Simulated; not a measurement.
# A vibronic line shape, S = 27.4

A model of a colour centre with displaced harmonic modes; the modes are chosen for illustration and stand for no material. The left panel shows four vibrations and how strongly an electronic transition excites each, the right one the spectrum that follows at 0 K. The transition without any vibration lies at 5.884 eV (dashed).

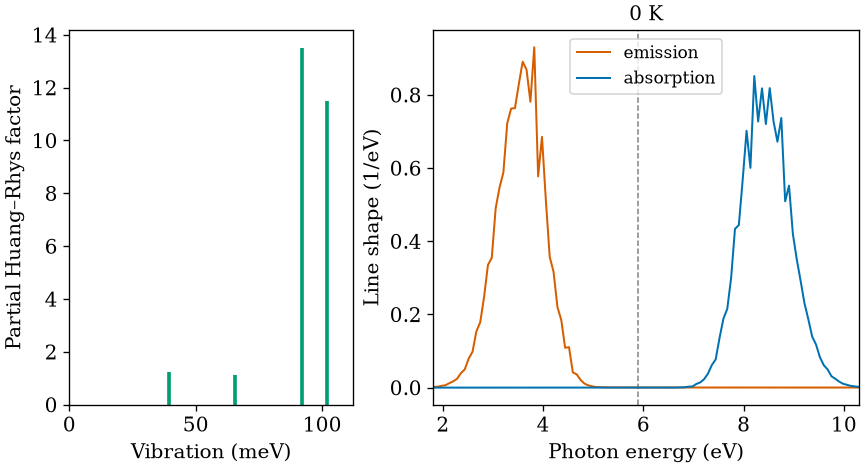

The Huang–Rhys factors add up to 27.37, the mean number of quanta that the transition leaves behind at low temperature. The mode at 92.0 meV carries the largest part of the relaxation energy, which is 2.54 eV in all. At absolute zero the zero-phonon line has a share exp(−27.37) = 1.3 × 10⁻¹² of the line shape, before the factor of the photon energy that emission and absorption add, so the spectrum is all sideband. Emission peaks at 3.823 eV and absorption at 8.212 eV, on either side of the zero-phonon line.

Unless a measurement is named, the values are calculated.

Cost of the run (sum-sidebands (post-processing)): 23 s of wall time on 1 thread of Arm Neoverse N1, shared host.
